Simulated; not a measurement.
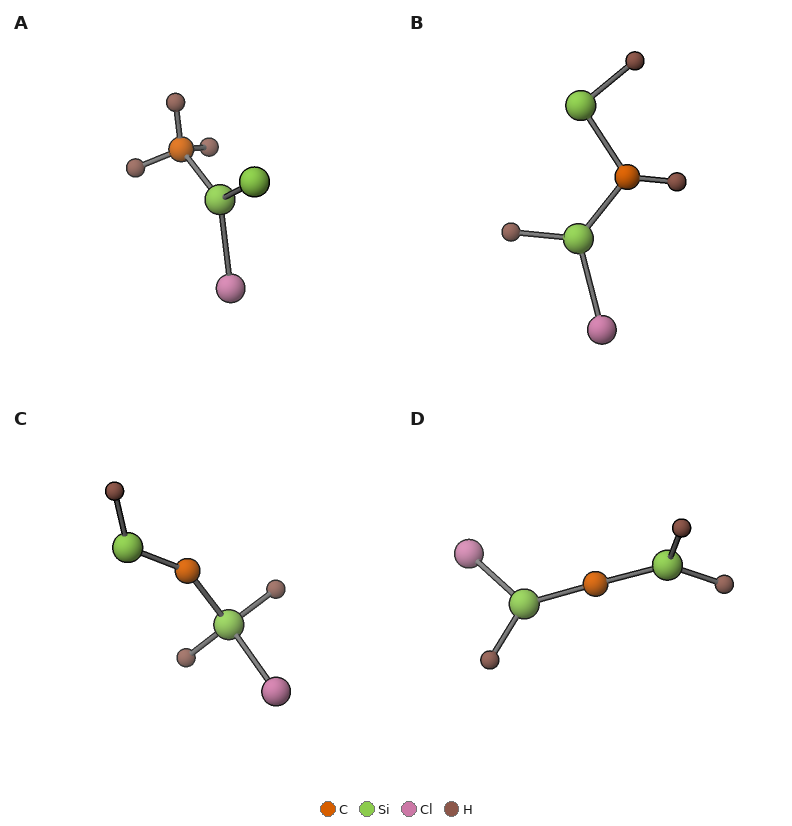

4 stationary structures of one formula. Geometries: PBE0-D4/def2-TZVP. Electronic energies: RHF-CCSD(T) (frozen core)/def2-TZVPP, without zero-point energy. No frequency run is at hand to confirm each as a minimum. Each is one conformer, not always the lowest.

### Rank them by energy, lowest first.

A is lowest (Cs); B lies 21.4 kJ/mol above it (Cs), D lies 59.6 kJ/mol above it (Cs), C lies 93.6 kJ/mol above it (C1).

Timing: 4 timed runs behind this (CCSD(T)/def2-TZVPP; inputs of 7 atoms) took 43 to 72 s of wall time each, on 2 threads of AMD EPYC 7B13 or Intel Xeon Platinum 8259CL. The hosts were shared with other jobs. The program was a development build.
